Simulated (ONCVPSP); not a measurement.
Fe: pseudopotential generation

System: iron (Fe, Z = 26), core [Ne], reference valence 3s2 3p6 3d6 4s0.5 (an ion of charge +1.5), valence charge 16.
Method: ONCV potential, PBE, scalar-relativistic, made with ONCVPSP 4.0.1.

**The input**
```
# ATOM AND REFERENCE CONFIGURATION
# atsym  z   nc   nv     iexc    psfile
  Fe 26.00    3    4        4      upf
#
#   n    l    f
    1    0    2.00
    2    0    2.00
    2    1    6.00
    3    0    2.00
    3    1    6.00
    3    2    6.00
    4    0    0.50
#
# PSEUDOPOTENTIAL AND OPTIMIZATION
# lmax
    2
#
#   l,   rc,      ep,       ncon, nbas, qcut
    0    1.35    0.00    3    6   11.50
    1    0.80    0.00    5    9    9.50
    2    1.05    0.00    4    8   14.80
#
# LOCAL POTENTIAL
# lloc, lpopt,  rc(5),   dvloc0
    4    5    0.60    0.00
#
# VANDERBILT-KLEINMAN-BYLANDER PROJECTORs
# l, nproj, debl
    0    3    0.90
    1    3    1.60
    2    2    2.00
#
# MODEL CORE CHARGE
# icmod, fcfact, rcfact
    1    0.70    0.00
#
# LOG DERIVATIVE ANALYSIS
# epsh1, epsh2, depsh
   -5.00    5.00    0.04
#
# OUTPUT GRID
# rlmax, drl
    6.00    0.01
#
# TEST CONFIGURATIONS
# ncnf
    4
# nvcnf
#   n    l    f
    4
    3    0    2.00
    3    1    6.00
    3    2    6.00
    4    0    2.00
#
    4
    3    0    2.00
    3    1    6.00
    3    2    6.00
    4    0    1.00
#
    4
    3    0    2.00
    3    1    6.00
    3    2    6.00
    4    0    0.00
#
    4
    3    0    2.00
    3    1    6.00
    3    2    7.00
    4    0    1.00
#
```

Command:
```bash
oncvpsp.x < Fe.dat > Fe.out
```

**Log (extracts)**
```
ONCVPSP  (Optimized Norm-Conservinng Vanderbilt PSeudopotential)
scalar-relativistic version 4.0.1

#   n    l    f        energy (Ha)
    1    0    2.00    -2.5770028E+02
    2    0    2.00    -3.0607131E+01
    2    1    6.00    -2.6151431E+01
    3    0    2.00    -3.9449164E+00
    3    1    6.00    -2.6969998E+00
    3    2    6.00    -7.6026681E-01
    4    0    0.50    -5.9431294E-01

Reference configufation results
  iterations    25
  all-electron total energy (Ha)   -1.27186744D+03

Begin loop to  construct optimized pseudo wave functions
and semi-local pseudopoentials for all angular momenta

   Wellstate for l =  0  n =  5
     eigenvalue =   0.3057
     asymptotic potential =   0.8057
     half-point radius =  3.8807

Calculating optimized projector #   1

 for l=   0

    Fraction of norm inside rc  0.945317
    Optimizing pswf for qcut=  11.50 a_B^-1,  ecut=  66.16 Ha
    Residual kinetic energy error=  9.87D-08 Ha

    Energy error per electron        Cutoff
         Ha          eV             Ha
         0.01000     0.27211       25.07
         0.00100     0.02721       34.02
         0.00010     0.00272       41.01
         0.00001     0.00027       46.35

Calculating optimized projector #   2

 for l=   0

    Fraction of norm inside rc  0.057546
    Optimizing pswf for qcut=  11.50 a_B^-1,  ecut=  66.16 Ha
    Residual kinetic energy error=  2.74D-09 Ha

    Energy error per electron        Cutoff
         Ha          eV             Ha
         0.01000     0.27211       16.57
         0.00100     0.02721       30.82
         0.00010     0.00272       40.38
         0.00001     0.00027       47.89

Calculating optimized projector #   3

 for l=   0

    Fraction of norm inside rc  0.042559
    Optimizing pswf for qcut=  11.50 a_B^-1,  ecut=  66.16 Ha
    Residual kinetic energy error=  2.92D-09 Ha

    Energy error per electron        Cutoff
         Ha          eV             Ha
         0.01000     0.27211       14.14
         0.00100     0.02721       30.47
         0.00010     0.00272       40.44
         0.00001     0.00027       48.24

WARNING wellstate: negative energy specified for n= 4 l=  1
WARNING scattering state with energy  0.25000000
WARNING will be used for the first projector

   Wellstate for l =  1  n =  5
     eigenvalue =   0.2500
     asymptotic potential =   0.7500
     half-point radius =  5.1189

   Wellstate for l =  1  n =  5
     eigenvalue =   1.8500
     asymptotic potential =   2.3500
     half-point radius =  2.4201

Calculating optimized projector #   1

 for l=   1

    Fraction of norm inside rc  0.482411
    Optimizing pswf for qcut=   9.47 a_B^-1,  ecut=  44.88 Ha
    Residual kinetic energy error=  4.03D-03 Ha

    Energy error per electron        Cutoff
         Ha          eV             Ha
         0.01000     0.27211       25.02
         0.00100     0.02721      113.36
         0.00010     0.00272      359.11
         0.00001     0.00027      416.81

Calculating optimized projector #   2

 for l=   1

    Fraction of norm inside rc  0.021614
    Optimizing pswf for qcut=   9.47 a_B^-1,  ecut=  44.88 Ha
    Residual kinetic energy error=  3.13D-04 Ha

    Energy error per electron        Cutoff
         Ha          eV             Ha
         0.01000     0.27211       17.41
         0.00100     0.02721       25.29
         0.00010     0.00272      152.43
         0.00001     0.00027      482.76

Calculating optimized projector #   3

 for l=   1

    Fraction of norm inside rc  0.030314
    Optimizing pswf for qcut=   9.47 a_B^-1,  ecut=  44.88 Ha
    Residual kinetic energy error=  4.97D-04 Ha

    Energy error per electron        Cutoff
         Ha          eV             Ha
         0.01000     0.27211       20.19
         0.00100     0.02721       28.81
         0.00010     0.00272      167.73
         0.00001     0.00027      600.92

   Wellstate for l =  2  n =  5
     eigenvalue =   1.2397
     asymptotic potential =   1.7397
     half-point radius =  3.6277

Calculating optimized projector #   1

 for l=   2

    Fraction of norm inside rc  0.568230
    Optimizing pswf for qcut=  14.79 a_B^-1,  ecut= 109.35 Ha
    Residual kinetic energy error=  2.19D-06 Ha

    Energy error per electron        Cutoff
         Ha          eV             Ha
         0.01000     0.27211       68.52
         0.00100     0.02721       83.00
         0.00010     0.00272       93.94
         0.00001     0.00027      103.01

Calculating optimized projector #   2

 for l=   2

    Fraction of norm inside rc  0.052798
    Optimizing pswf for qcut=  14.79 a_B^-1,  ecut= 109.35 Ha
    Residual kinetic energy error=  1.47D-06 Ha

    Energy error per electron        Cutoff
         Ha          eV             Ha
         0.01000     0.27211       58.90
         0.00100     0.02721       76.91
         0.00010     0.00272       90.94
         0.00001     0.00027      101.52

Construct Vanderbilt / Kleinmman-Bylander projectors

B matrix Hermiticity error, ll=   0
   1   2    3.6581E-04
   1   3   -3.8254E-04
   2   3    2.8049E-05

  Orthonormal projector coefficients  3.0281E+01  5.5725E+00  5.1952E-01

B matrix Hermiticity error, ll=   1
   1   2   -2.4969E-04
   1   3   -4.9494E-04
   2   3   -4.3326E-05

  Orthonormal projector coefficients -4.4030E+02  2.0590E+01  7.3329E+00

B matrix Hermiticity error, ll=   2
   1   2   -1.7100E-04

  Orthonormal projector coefficients -6.5614E+00 -3.1238E+00

Model core correction analysis
  based on d2Exc/dn_idn_j

d2excae - all-electron derivatives

   -4.260540D-02   -3.912145D-02   -2.778950D-02   -1.989971D-03
   -3.919600D-02   -3.707048D-02   -2.673032D-02   -1.772699D-03
   -2.811583D-02   -2.702629D-02   -2.213547D-02   -1.283846D-03
   -2.322135D-03   -2.171939D-03   -1.713006D-03   -2.010260D-04

d2excps - pseudofunction derivatives with no core correction

   -4.675434D-02   -3.992732D-02   -3.059616D-02   -2.524021D-03
   -4.000237D-02   -3.811730D-02   -2.965374D-02   -1.847090D-03
   -3.092284D-02   -2.994956D-02   -2.408238D-02   -1.479444D-03
   -2.855919D-03   -2.246253D-03   -1.908569D-03   -2.526894D-04

rms 2nd derivative error    1.885944E-03

Polynomial model core charge

d2excps - pseudofunction derivatives with core correction

   -3.869069D-02   -3.743377D-02   -2.906166D-02   -1.747240D-03
   -3.750800D-02   -3.705919D-02   -2.878813D-02   -1.589260D-03
   -2.938761D-02   -2.908397D-02   -2.331413D-02   -1.323231D-03
   -2.079271D-03   -1.988393D-03   -1.752328D-03   -1.793177D-04

rms 2nd derivative error    1.464265E-03

Pseudoatom total energy -123.114872

Diagnostic tests using Vanderbilt-Kleinman-Bylander pseudopotentials
  1 or more projectors used as specified by nproj input data

   l    rcore       rmatch      e in        delta e   norm test  slope test

   0   1.3546549   1.3957852  -3.9449164   0.0000022   1.0001826   1.0001704
   0   1.3546549   1.3957852  -0.5943129   0.0000072   1.0000462   1.0000359
   0   1.3546549   1.3957852   0.3056871   0.0000511   1.0002771   1.0002771

   1   0.8002144   0.8245107  -2.6969998  -0.0000535   1.0001693   1.0002680
   1   0.8002144   0.8245107   0.2500000   0.0000409   1.0004731   1.0004731
   1   0.8002144   0.8245107   1.8500000   0.0000422   1.0005623   1.0005623

   2   1.0536915   1.0856839  -0.7602668   0.0000005   1.0001083   1.0001046
   2   1.0536915   1.0856839   1.2397332  -0.0000156   1.0003303   1.0003303

 Testing for bound ghosts
   n   l    E NL Schr. Eq   E Basis Diag.   E Cutoff

   1   0       -3.944914       -3.944908    103.57
   2   0       -0.594306       -0.501864    103.57

       1                      -19.023568    779.13  WARNING - GHOST(-)
   2   1       -2.697053       -2.684200    779.13

   3   2       -0.760266       -0.741590    309.85

 Testing for highly-localized positive-energy ghosts
       l    <radius>/rc     E Basis Diag.   E Cutoff

       0        0.899296       18.242527    103.57  WARNING - GHOST(+)

       1        0.957978       73.474154    779.13  WARNING - GHOST(+)

Test configuration 0

   n   l     f        eae           eps        diff
   1   0  2.0000 -257.70028384
   2   0  2.0000  -30.60713090
   2   1  6.0000  -26.15143064
   3   0  2.0000   -3.94491637   -3.94491413    2.25D-06
   3   1  6.0000   -2.69699979   -2.69705332   -5.35D-05
   3   2  6.0000   -0.76026681   -0.76026630    5.09D-07
   4   0  0.5000   -0.59431294   -0.59430577    7.17D-06

    Total energies and differences
      AE_ref= -1.27186744D+03  AE_tst= -1.27186744D+03  dif=  0.00D+00
      PS_ref= -1.23114872D+02  PS_tst= -1.23114872D+02  dif= -1.42D-14
      PSP excitation error=  1.42D-14

Test configuration 1

   n   l     f        eae           eps        diff
   1   0  2.0000 -257.20572988
   2   0  2.0000  -30.12438750
   2   1  6.0000  -25.66770032
   3   0  2.0000   -3.45509099   -3.45522482   -1.34D-04
   3   1  6.0000   -2.20653441   -2.20673637   -2.02D-04
   3   2  6.0000   -0.27580115   -0.27567141    1.30D-04
   4   0  2.0000   -0.19448241   -0.19450833   -2.59D-05

    Total energies and differences
      AE_ref= -1.27186744D+03  AE_tst= -1.27244976D+03  dif= -5.82D-01
      PS_ref= -1.23114872D+02  PS_tst= -1.23697264D+02  dif= -5.82D-01
      PSP excitation error=  7.70D-05

Test configuration 2

   n   l     f        eae           eps        diff
   1   0  2.0000 -257.52143923
   2   0  2.0000  -30.43309633
   2   1  6.0000  -25.97699549
   3   0  2.0000   -3.76841372   -3.76844336   -2.96D-05
   3   1  6.0000   -2.52035344   -2.52046022   -1.07D-04
   3   2  6.0000   -0.58637748   -0.58632167    5.58D-05
   4   0  1.0000   -0.45307640   -0.45308627   -9.87D-06

    Total energies and differences
      AE_ref= -1.27186744D+03  AE_tst= -1.27212896D+03  dif= -2.62D-01
      PS_ref= -1.23114872D+02  PS_tst= -1.23376414D+02  dif= -2.62D-01
      PSP excitation error=  2.50D-05

Test configuration 3

   n   l     f        eae           eps        diff
   1   0  2.0000 -257.89188151
   2   0  2.0000  -30.79313517
   2   1  6.0000  -26.33789794
   3   0  2.0000   -4.13325749   -4.13325179    5.70D-06
   3   1  6.0000   -2.88533696   -2.88534292   -5.95D-06
   3   2  6.0000   -0.94508788   -0.94516152   -7.36D-05

    Total energies and differences
      AE_ref= -1.27186744D+03  AE_tst= -1.27153351D+03  dif=  3.34D-01
      PS_ref= -1.23114872D+02  PS_tst= -1.22780918D+02  dif=  3.34D-01
      PSP excitation error= -2.08D-05

Test configuration 4

   n   l     f        eae           eps        diff
   1   0  2.0000 -257.04207203
   2   0  2.0000  -29.93919209
   2   1  6.0000  -25.48456793
   3   0  2.0000   -3.28835283   -3.28793485    4.18D-04
   3   1  6.0000   -2.04490964   -2.04469287    2.17D-04
   3   2  7.0000   -0.14018353   -0.14019801   -1.45D-05
   4   0  1.0000   -0.15638013   -0.15634364    3.65D-05

    Total energies and differences
      AE_ref= -1.27186744D+03  AE_tst= -1.27247886D+03  dif= -6.11D-01
      PS_ref= -1.23114872D+02  PS_tst= -1.23726284D+02  dif= -6.11D-01
      PSP excitation error= -2.37D-06
```

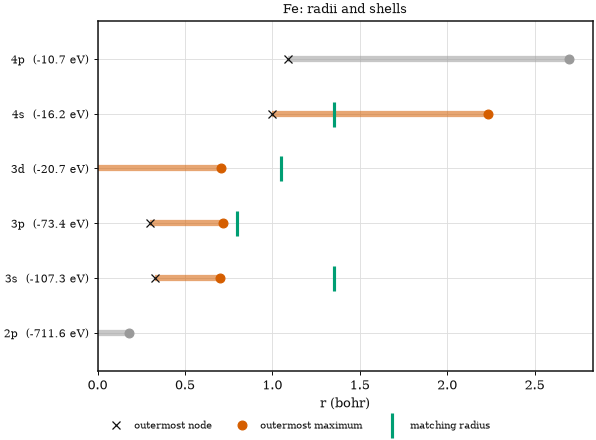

Fig. 1: Outer shells of the all-electron reference atom: each bar runs from the outermost node (or the nucleus) to the outermost maximum of u(r); the tick is the radius chosen for the pseudo-wave. Shells without a tick have no pseudo-wave of their own. Levels, nodes and maxima are from ld1.x, scalar-relativistic.

- Radii against the shells: 3s: 1.35 bohr, outside the maximum; 3p: 0.80 bohr, outside the maximum; 3d: 1.05 bohr, outside the maximum; 4s: 1.35 bohr, between node and maximum.

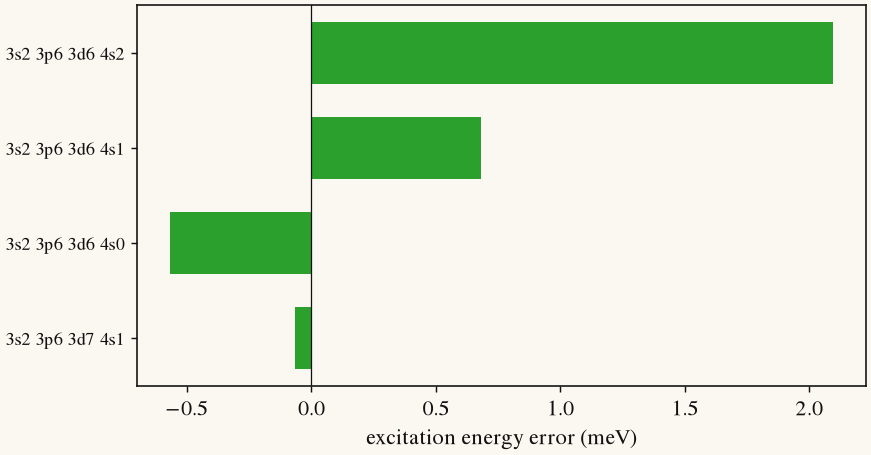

Fig. 2: Errors, all-electron minus pseudo, of the energies of valence configurations relative to the unpolarised reference 3s2 3p6 3d6 4s0.5.

- Worst configuration: 3s2 3p6 3d6 4s2 (neutral): the error is +2.1 meV on an all-electron energy of -15.85 eV relative to the reference, or 0.013 %.
- Errors in meV: 3s2 3p6 3d6 4s2: +2.1; 3s2 3p6 3d6 4s1: +0.7; 3s2 3p6 3d6 4s0: -0.6; 3s2 3p6 3d7 4s1: -0.1.
- Configurations within 10 meV and within 50 meV: 4 and 4 of 4. The potential isn't sound: its ghost test gives GHOST(-) flagged for p at -517.7 eV; no localised positive-energy state flagged (flags above 300 eV left out).

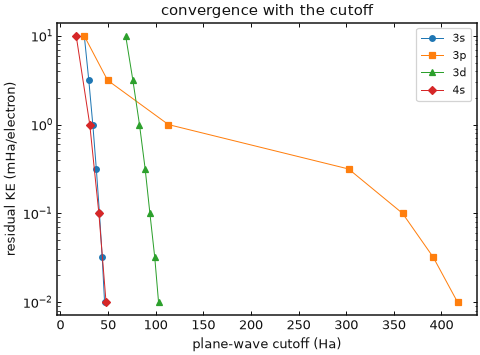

Fig. 3: Residual kinetic energy of the pseudo-waves (the first of each channel, and further valence shells) beyond the plane-wave cutoff, as the generator prints it.

- Hardest wave at 1 mHa per electron: 3p, with rc = 0.80 bohr and qcut = 9.5 1/bohr. The optimisation minimises, but can't always remove, the kinetic energy above qcut²/2 = 45.1 Ha, and a larger rc would as a rule soften the wave at some cost in transferability.
- Cutoffs for 1 mHa per electron: 3p: 113 Ha; 3d: 83 Ha; 3s: 34 Ha; 4s: 31 Ha.
- Cutoffs for the occupied states: 113 Ha for 1 mHa and 359 Ha for 0.1 mHa per electron. The first is set by 3p.

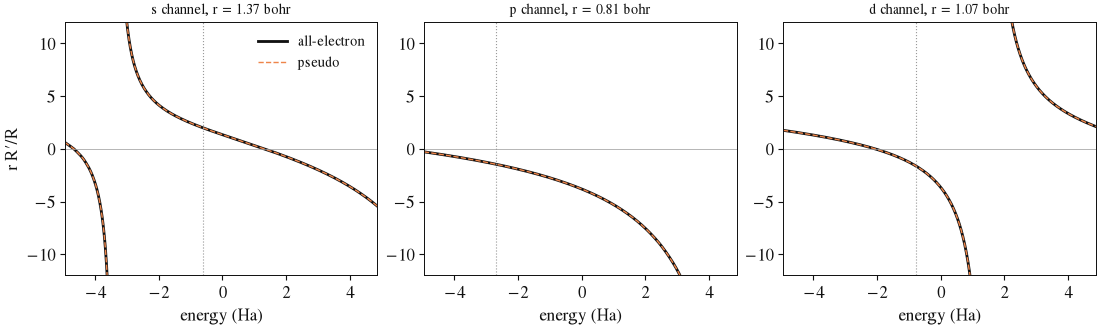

Fig. 4: Logarithmic derivatives r R′/R at the test radius against energy, all-electron atom (solid) and pseudo-atom (dashed). Here R(r) is the radial function. The dotted line marks the reference energy of the channel. Not drawn: f: not judged.

- Ghost states: the plot shows none: pseudo and all-electron curves have the same branches in all channels drawn. The separate test gives: GHOST(-) flagged for p at -517.7 eV; no localised positive-energy state flagged (flags above 300 eV left out). The bound ghosts lie below the range of the plot.
- Zeros of the logarithmic derivative: s: all-electron -4.7 and 1.3 Ha, pseudo -4.7 and 1.3 Ha; p: all-electron nowhere, pseudo nowhere; d: all-electron -2.1 Ha, pseudo -2.1 Ha.
- Poles, where the radial function vanishes at the test radius: s: all-electron at -3.4 Ha, pseudo at -3.4 Ha; p: all-electron at no energy in the range, pseudo at no energy in the range; d: all-electron at 1.5 Ha, pseudo at 1.5 Ha.

**Summary**

- outcome: generated, with a ghost state
- cutoffs needed: 113 Ha and 359 Ha (the cutoffs at which the residual kinetic energy of the hardest occupied pseudo-wave falls to 1 and 0.1 mHa per electron)
- ghost test: GHOST(-) flagged for p at -517.7 eV; no localised positive-energy state flagged (flags above 300 eV left out)
- largest excitation error: +2.1 meV (all-electron minus pseudo) for 3s2 3p6 3d6 4s2, out of 4 test configurations
- rms error of d²Exc/dni dnj: 1.89 mHa without and 1.46 mHa with the model core
- range over which the phases arctan(r R′/R) at the test radius agree within 0.05 rad (a looser test near the poles than one of phase shifts): s: over the whole range computed; p: over the whole range computed; d: over the whole range computed; f: not judged, local potential alone
- hardware: 1 CPU thread, shared host
- wall time: 6.9 s

**Notes**

The potential has a bound ghost state, so it can't be used as it stands. Warnings of the program, in the generation or the tests: wellstate: negative energy specified for n= 4 l= 1.
